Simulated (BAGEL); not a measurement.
**HF/3-21G (density fitting with cc-pvqz-jkfit) run of C4H10S (SMILES CSC(C)C)**

What is the vertical ionisation energy of C4H10S at HF/3-21G (density fitting with cc-pvqz-jkfit)? 

The calculation is run with BAGEL 1.2.2.

1 further run of the same task is left out (set aside as unsound or not needed).

## 1. The system as given

The species is C4H10S (15 atoms), meant as a singlet with charge 0. As SMILES, `CSC(C)C`. Geometry: relaxed at PBE0-D4/def2-TZVP. This is one conformer, not always the lowest.

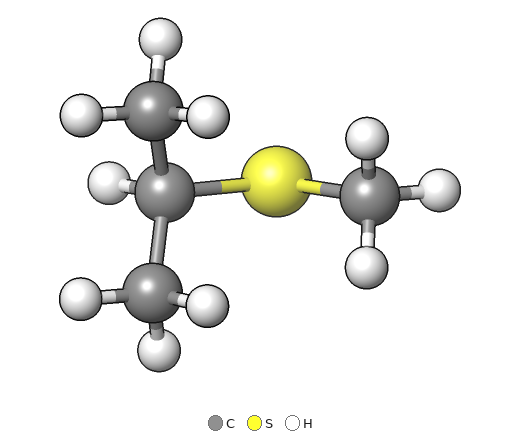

Viewed from a chosen angle; carbon grey, sulfur yellow, hydrogen white.

## 2. The energy at HF/3-21G (density fitting with cc-pvqz-jkfit)

input.json

```json
{ "bagel": [

{
  "title": "molecule",
  "basis": "3-21g",
  "df_basis": "cc-pvqz-jkfit",
  "angstrom": true,
  "geometry": [
    { "atom": "C", "xyz": [      -1.869160,      -0.791070,       0.409210 ] },
    { "atom": "S", "xyz": [      -0.428270,      -0.731540,       1.481200 ] },
    { "atom": "C", "xyz": [       0.807260,       0.100050,       0.436330 ] },
    { "atom": "C", "xyz": [       1.177310,      -0.710950,      -0.793200 ] },
    { "atom": "C", "xyz": [       0.417530,       1.526010,       0.088350 ] },
    { "atom": "H", "xyz": [      -2.222190,       0.205440,       0.140690 ] },
    { "atom": "H", "xyz": [      -1.685860,      -1.376850,      -0.492490 ] },
    { "atom": "H", "xyz": [      -2.650760,      -1.286910,       0.985970 ] },
    { "atom": "H", "xyz": [       1.670670,       0.127880,       1.109990 ] },
    { "atom": "H", "xyz": [       2.003000,      -0.232500,      -1.328500 ] },
    { "atom": "H", "xyz": [       0.337080,      -0.779420,      -1.488800 ] },
    { "atom": "H", "xyz": [       1.479560,      -1.723430,      -0.522520 ] },
    { "atom": "H", "xyz": [       0.178340,       2.100250,       0.984340 ] },
    { "atom": "H", "xyz": [       1.237250,       2.025520,      -0.436770 ] },
    { "atom": "H", "xyz": [      -0.451740,       1.547510,      -0.573800 ] }
  ]
},

{ "title": "hf" },

{ "title": "print", "file": "orbitals.molden", "orbitals": true }

]}
```

The run is started by

```sh
$ BAGEL_NUM_THREADS=1 BAGEL input.json > input.out
```

What it wrote:

```text
* using 1 threads per process

  ===============================================================
  ===============================================================

  *** Geometry ***

  { "atom" : "C", "xyz" : [     -3.532200,     -1.494906,      0.773295 ] },
  { "atom" : "S", "xyz" : [     -0.809313,     -1.382410,      2.799062 ] },
  { "atom" : "C", "xyz" : [      1.525500,      0.189067,      0.824544 ] },
  { "atom" : "C", "xyz" : [      2.224793,     -1.343501,     -1.498931 ] },
  { "atom" : "C", "xyz" : [      0.789017,      2.883741,      0.166957 ] },
  { "atom" : "H", "xyz" : [     -4.199330,      0.388225,      0.265866 ] },
  { "atom" : "H", "xyz" : [     -3.185814,     -2.601869,     -0.930671 ] },
  { "atom" : "H", "xyz" : [     -5.009210,     -2.431907,      1.863213 ] },
  { "atom" : "H", "xyz" : [      3.157109,      0.241658,      2.097577 ] },
  { "atom" : "H", "xyz" : [      3.785121,     -0.439361,     -2.510501 ] },
  { "atom" : "H", "xyz" : [      0.636989,     -1.472890,     -2.813424 ] },
  { "atom" : "H", "xyz" : [      2.795963,     -3.256811,     -0.987420 ] },
  { "atom" : "H", "xyz" : [      0.337014,      3.968897,      1.860133 ] },
  { "atom" : "H", "xyz" : [      2.338064,      3.827678,     -0.825376 ] },
  { "atom" : "H", "xyz" : [     -0.853665,      2.924370,     -1.084325 ] },

  Number of auxiliary basis functions:     1082

  Since a DF basis is specified, we compute 2- and 3-index integrals:
    o Being stored without compression. Storage requirement is 0.041 GB

  Number of basis functions:       69
  Number of electrons      :       50

    * METHOD: MOLECULE                             1.47

  *** RHF ***

  === Nuclear Repulsion ===
   243.9224101461

      * DIIS with orbital gradients will be used.

  === RHF iteration (3-21g) ===
      0       -551.90557308          0.01365304           0.20
      1       -551.97876745          0.00327803           0.19
      2       -551.98418087          0.00120287           0.19
      3       -551.98477859          0.00010677           0.19
      4       -551.98478875          0.00004001           0.19
      5       -551.98479002          0.00000619           0.19
      6       -551.98479006          0.00000215           0.19
      7       -551.98479007          0.00000069           0.19
      8       -551.98479007          0.00000014           0.19
      9       -551.98479007          0.00000005           0.19
     10       -551.98479007          0.00000002           0.19
     11       -551.98479007          0.00000001           0.19
    * SCF iteration converged.

    * Permanent dipole moment:
           (   -0.011449,    -0.298041,     0.740013) a.u.

    * METHOD: HF                                   2.68

    * METHOD: PRINT                                0.01

  ===============================================================
```

Run time: 4.5 s. Hardware: 1 thread of Arm Neoverse V1, shared host; peak memory 0.2 GiB.

## 3. The doublet cation, same level

calc.json

```json
{ "bagel": [

{
  "title": "molecule",
  "basis": "3-21g",
  "df_basis": "cc-pvqz-jkfit",
  "angstrom": true,
  "geometry": [
    { "atom": "C", "xyz": [   -1.869160,   -0.791070,    0.409210 ] },
    { "atom": "S", "xyz": [   -0.428270,   -0.731540,    1.481200 ] },
    { "atom": "C", "xyz": [    0.807260,    0.100050,    0.436330 ] },
    { "atom": "C", "xyz": [    1.177310,   -0.710950,   -0.793200 ] },
    { "atom": "C", "xyz": [    0.417530,    1.526010,    0.088350 ] },
    { "atom": "H", "xyz": [   -2.222190,    0.205440,    0.140690 ] },
    { "atom": "H", "xyz": [   -1.685860,   -1.376850,   -0.492490 ] },
    { "atom": "H", "xyz": [   -2.650760,   -1.286910,    0.985970 ] },
    { "atom": "H", "xyz": [    1.670670,    0.127880,    1.109990 ] },
    { "atom": "H", "xyz": [    2.003000,   -0.232500,   -1.328500 ] },
    { "atom": "H", "xyz": [    0.337080,   -0.779420,   -1.488800 ] },
    { "atom": "H", "xyz": [    1.479560,   -1.723430,   -0.522520 ] },
    { "atom": "H", "xyz": [    0.178340,    2.100250,    0.984340 ] },
    { "atom": "H", "xyz": [    1.237250,    2.025520,   -0.436770 ] },
    { "atom": "H", "xyz": [   -0.451740,    1.547510,   -0.573800 ] }
  ]
},
{
  "title": "uhf",
  "charge": 1,
  "nopen": 1
},
{
  "title": "print",
  "file": "orbitals.molden",
  "orbitals": true
}

]}
```

The run is started by

```sh
$ BAGEL_NUM_THREADS=1 BAGEL calc.json > calc.out
```

What it wrote:

```text
* using 1 threads per process

  ===============================================================
  ===============================================================

  *** Geometry ***

  { "atom" : "C", "xyz" : [     -3.532200,     -1.494906,      0.773295 ] },
  { "atom" : "S", "xyz" : [     -0.809313,     -1.382410,      2.799062 ] },
  { "atom" : "C", "xyz" : [      1.525500,      0.189067,      0.824544 ] },
  { "atom" : "C", "xyz" : [      2.224793,     -1.343501,     -1.498931 ] },
  { "atom" : "C", "xyz" : [      0.789017,      2.883741,      0.166957 ] },
  { "atom" : "H", "xyz" : [     -4.199330,      0.388225,      0.265866 ] },
  { "atom" : "H", "xyz" : [     -3.185814,     -2.601869,     -0.930671 ] },
  { "atom" : "H", "xyz" : [     -5.009210,     -2.431907,      1.863213 ] },
  { "atom" : "H", "xyz" : [      3.157109,      0.241658,      2.097577 ] },
  { "atom" : "H", "xyz" : [      3.785121,     -0.439361,     -2.510501 ] },
  { "atom" : "H", "xyz" : [      0.636989,     -1.472890,     -2.813424 ] },
  { "atom" : "H", "xyz" : [      2.795963,     -3.256811,     -0.987420 ] },
  { "atom" : "H", "xyz" : [      0.337014,      3.968897,      1.860133 ] },
  { "atom" : "H", "xyz" : [      2.338064,      3.827678,     -0.825376 ] },
  { "atom" : "H", "xyz" : [     -0.853665,      2.924370,     -1.084325 ] },

  Number of auxiliary basis functions:     1082

  Since a DF basis is specified, we compute 2- and 3-index integrals:
    o Being stored without compression. Storage requirement is 0.041 GB

  Number of basis functions:       69
  Number of electrons      :       50

    * METHOD: MOLECULE                             1.48

  *** Open-shell HF ***

  === Nuclear Repulsion ===
   243.9224101461

      * DIIS with orbital gradients will be used.

  === UHF iteration (3-21g) ===
      0       -551.59577644          0.02683104           0.38
      1       -551.69109840          0.00766109           0.38
      2       -551.70130836          0.00335088           0.37
      3       -551.70310643          0.00100296           0.37
      4       -551.70360568          0.00026993           0.37
      5       -551.70367766          0.00010074           0.38
      6       -551.70369732          0.00001812           0.37
      7       -551.70370304          0.00000650           0.37
      8       -551.70370534          0.00000299           0.37
      9       -551.70370695          0.00000128           0.37
     10       -551.70370751          0.00000073           0.38
     11       -551.70370776          0.00000034           0.38
     12       -551.70370782          0.00000014           0.37
     13       -551.70370782          0.00000006           0.38
     14       -551.70370782          0.00000003           0.38
     15       -551.70370782          0.00000002           0.38
     16       -551.70370782          0.00000001           0.37
    * SCF iteration converged.

    * S^2 (UHF) is 0.7590

    * Permanent dipole moment:
           (    0.497157,     0.171950,    -0.013620) a.u.

    * METHOD: UHF                                  6.75

    * METHOD: PRINT                                0.01

  ===============================================================
```

Run time: 8.4 s. Hardware: 1 thread of Arm Neoverse V1, shared host; peak memory 0.2 GiB.

## 4. Outcome

Level: HF/3-21G (density fitting with cc-pvqz-jkfit).

```
                                          quantity          value
                      singlet C4H10S: total energy  -551.98479 Eh
                     singlet C4H10S: dipole moment         2.03 D
                       singlet C4H10S: HOMO energy       -9.09 eV
                       singlet C4H10S: LUMO energy        6.04 eV
                     singlet C4H10S: HOMO–LUMO gap       15.13 eV
                      doublet cation: total energy  -551.70371 Eh
                              doublet cation: ⟨S²⟩          0.759
vertical ionisation energy (to the doublet cation)       7.649 eV
```

What this shows: Removing an electron at fixed nuclei costs 7.65 eV (176 kcal/mol). The negative HOMO energy of the first species, 9.09 eV, lies 1.44 eV above that difference.
